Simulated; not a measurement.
| atom | x (Å) | y (Å) | z (Å) |
| --- | --- | --- | --- |
| Al | 0.0969 | 0.0713 | -0.0196 |
| H | 0.2835 | 1.7054 | 0.7820 |
| C | -0.1909 | 0.3817 | -1.9262 |
| C | 1.4451 | -1.1177 | 0.7439 |
| H | -0.5924 | 1.3054 | 1.0955 |
| N | -1.4830 | 0.2363 | 1.0425 |
| H | 0.7315 | 0.6898 | -2.4286 |
| H | -0.9378 | 1.1588 | -2.1152 |
| H | -0.5359 | -0.5302 | -2.4269 |
| H | 1.5106 | -1.0304 | 1.8327 |
| H | 2.4418 | -0.9114 | 0.3414 |
| H | 1.2205 | -2.1656 | 0.5146 |
| H | -2.3849 | 0.4598 | 0.6460 |
| H | -1.6049 | -0.2536 | 1.9176 |

A transition-state structure; geometry: PBE0-D4/def2-TZVP.

Level of theory: RKS PBE0-D4/def2-TZVPP.

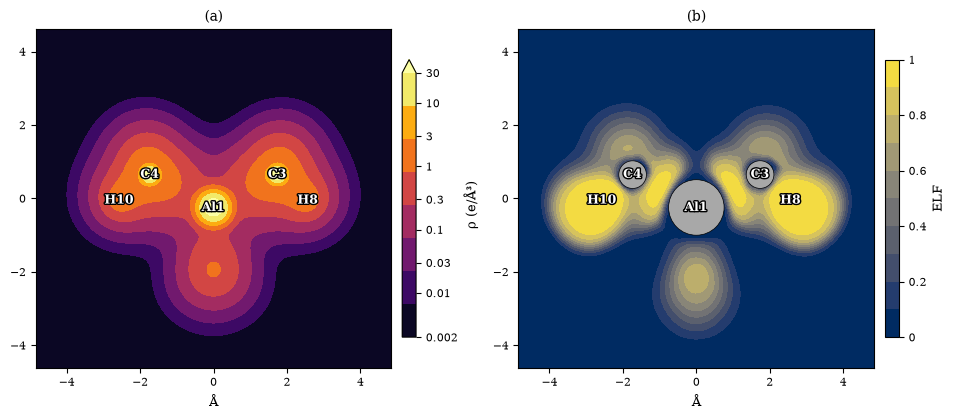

C₂H₁₀AlN. (a) electron density; (b) ELF on the plane of atoms C3, Al1 and C4. Grey discs cover the atomic cores in the ELF map.

Interpret the plot.

Answer. The section cuts through Al, C and H sites. C–Al (1.95 Å): ρ at the midpoint is about 0.72 e/Å³; the ELF peaks at about 0.95 between the atoms: a shared but strongly polarised pair. C–H (1.09 Å): the density is about 1.9 e/Å³ at the midpoint; the ELF climbs to about 1 towards the hydrogen, as it does in any bond to H; a covalent bond by its length.

Timing: a run of the PBE0-D4/def2-TZVPP calculation behind this (14 atoms in its input) took 3 s on 4 threads of Arm Neoverse V1. Command: `dft run in.yaml --threads 4 --pin off --events-out ev --progress --plain --max-ram 9574MiB`. The host was shared, and the program was a development build.
